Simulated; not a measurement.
**Two runs on SiHCl$_{2}$F**

System: SiHCl$_{2}$F.
Method of the first run: RKS wB97M-V/def2-SVP.

The geometry comes from this level: PBE0-D4/def2-TZVP. Text and figures count atoms from 1; the logs count them from 0 in places.

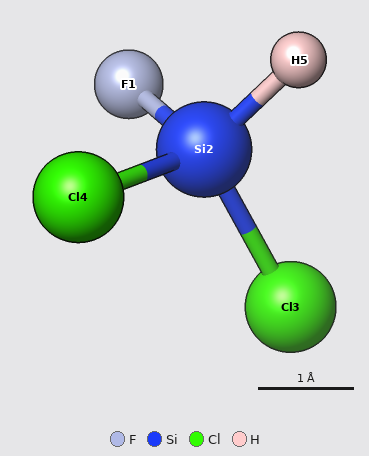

The structure (ball-and-stick view, seen at a tilt; atoms are numbered from 1 in the order of the input).

The input, the first run:
```yaml
crystal:
  periodic: [false, false, false]
  atoms:
    - {symbol: F, position_ang: [0.035526, -0.682699, 1.466866]}
    - {symbol: Si, position_ang: [0.115742, -0.048428, 0.020806]}
    - {symbol: Cl, position_ang: [-0.511949, 1.872293, 0.131478]}
    - {symbol: Cl, position_ang: [-1.092751, -1.108745, -1.208295]}
    - {symbol: H, position_ang: [1.503331, -0.106121, -0.452355]}
basis:
  gaussian: {orbitals: def2-SVP}
hamiltonian: {xc: {name: wB97M-V}}
output: {orbitals: {seedname: orbitals}}
```

Hardware: 2 CPU threads, shared host.

Output (the first run):
```
Functional definition: wB97M-V
  parameter omega = 0.3/bohr
  parameter cx = 0.15
  parameter cx01 = 1.007
  parameter cx10 = 0.259
  parameter css00 = 0.443
  parameter css04 = -1.437
  parameter css10 = -4.535
  parameter css20 = -3.390
  parameter css43 = 4.278
  parameter cos00 = 1.000
  parameter cos10 = 1.358
  parameter cos20 = 2.924
  parameter cos21 = -8.812
  parameter cos60 = -1.390
  parameter cos61 = 9.142
  parameter b = 6.0
  parameter c = 0.01
  gx(w, u) = 1 - cx + cx01*u + cx10*w
  gss(w, u) = css00 + css04*u^4 + css10*w + css20*w^2 + css43*w^4*u^3
  gos(w, u) = cos00 + cos10*w + (cos20 + cos21*u)*w^2 + (cos60 + cos61*u)*w^6
  exchange = spin_sum(e_x_unif_sr(omega)*gx(b97_w, b97_u_x)) + cx*exact_x_sr(omega) + exact_x_lr(omega)
  correlation = spin_sum(e_c_pw_mod_same_spin*gss(b97_w, b97_u_same))
      + integral(e_c_pw_mod_opposite_spin*gos(b97_w_opposite, b97_u_opposite)) + vv10(b, c)
662 factors; integrals over basis functions are off by at most 1.2e-3 eV
178 factors; integrals over basis functions are off by at most 6.9e-6 eV
mean field evaluation 1: about -35643.8203 eV, gradient 3.0e1 eV
mean field evaluation 2: about -35643.9564 eV, gradient 3.3e1 eV
mean field evaluation 4: about -35645.6161 eV, gradient 8.2e-1 eV
mean field evaluation 8: about -35645.6420 eV, gradient 2.8e-2 eV
mean field evaluation 16: about -35645.6420 eV, gradient 5.2e-5 eV
mean field -35645.64200194 eV, -1309.9531820875 hartree, gradient 5.2e-5 eV, S^2 0.000000; 0 other end points of the search recorded, 0 dependent functions left out
reference -35645.64202966 eV, -1309.9531831061 hartree; 29, 29 occupied and 44, 44 virtual orbitals, 662 factors
Total energy: -35645.64202966 eV, -1309.9531831061 hartree
```

The second run used a changed input.

The two runs side by side:

```csv
quantity,the first run,the second run
outcome,converged,converged
total energy (hartree),−1309.953183,−1310.549855
HOMO (eV),−11.72,−11.95
LUMO (eV),2.78,1.74
basis functions,73,297
wall time (shared host),2.7 s,10 s
```

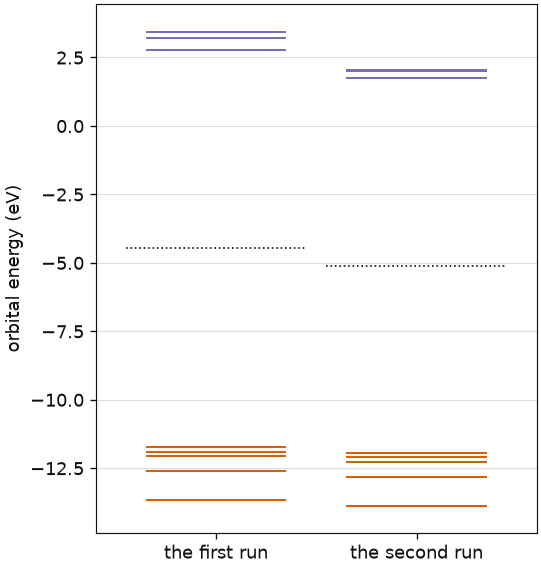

The five highest filled and three lowest empty orbital energies of the two runs; the dotted lines part filled from empty levels. The HOMO–LUMO gap is 14.50 eV in the first run and 13.69 eV in the second run.

Which change of the input explains these differences?

The change (lines with − go, lines with + come):
```diff
-  gaussian: {orbitals: def2-SVP}
+  gaussian: {orbitals: "def2-QZVPP.json"}
```

The total energy of the second run is 374.4 kcal/mol lower, which measures the change of settings and not a stability. The HOMO goes from −11.72 to −11.95 eV. The LUMO goes from 2.78 to 1.74 eV. The basis functions go from 73 to 297.

Output (the second run):
```
Functional definition: wB97M-V
  parameter omega = 0.3/bohr
  parameter cx = 0.15
  parameter cx01 = 1.007
  parameter cx10 = 0.259
  parameter css00 = 0.443
  parameter css04 = -1.437
  parameter css10 = -4.535
  parameter css20 = -3.390
  parameter css43 = 4.278
  parameter cos00 = 1.000
  parameter cos10 = 1.358
  parameter cos20 = 2.924
  parameter cos21 = -8.812
  parameter cos60 = -1.390
  parameter cos61 = 9.142
  parameter b = 6.0
  parameter c = 0.01
  gx(w, u) = 1 - cx + cx01*u + cx10*w
  gss(w, u) = css00 + css04*u^4 + css10*w + css20*w^2 + css43*w^4*u^3
  gos(w, u) = cos00 + cos10*w + (cos20 + cos21*u)*w^2 + (cos60 + cos61*u)*w^6
  exchange = spin_sum(e_x_unif_sr(omega)*gx(b97_w, b97_u_x)) + cx*exact_x_sr(omega) + exact_x_lr(omega)
  correlation = spin_sum(e_c_pw_mod_same_spin*gss(b97_w, b97_u_same))
      + integral(e_c_pw_mod_opposite_spin*gos(b97_w_opposite, b97_u_opposite)) + vv10(b, c)
1306 factors; their error is unknown
199 factors; integrals over basis functions are off by at most 4.1e-5 eV
mean field evaluation 1: about -35660.1196 eV, gradient 3.3e1 eV
mean field evaluation 2: about -35659.9720 eV, gradient 3.9e1 eV
mean field evaluation 4: about -35661.8544 eV, gradient 1.2e0 eV
mean field evaluation 8: about -35661.8782 eV, gradient 1.7e-1 eV
mean field evaluation 16: about -35661.8782 eV, gradient 2.2e-5 eV
mean field -35661.87824711 eV, -1310.5498530921 hartree, gradient 2.2e-5 eV, S^2 0.000000; 0 other end points of the search recorded, 0 dependent functions left out
reference -35661.87829340 eV, -1310.5498547930 hartree; 29, 29 occupied and 268, 268 virtual orbitals, 1306 factors
Total energy: -35661.87829340 eV, -1310.5498547930 hartree
```
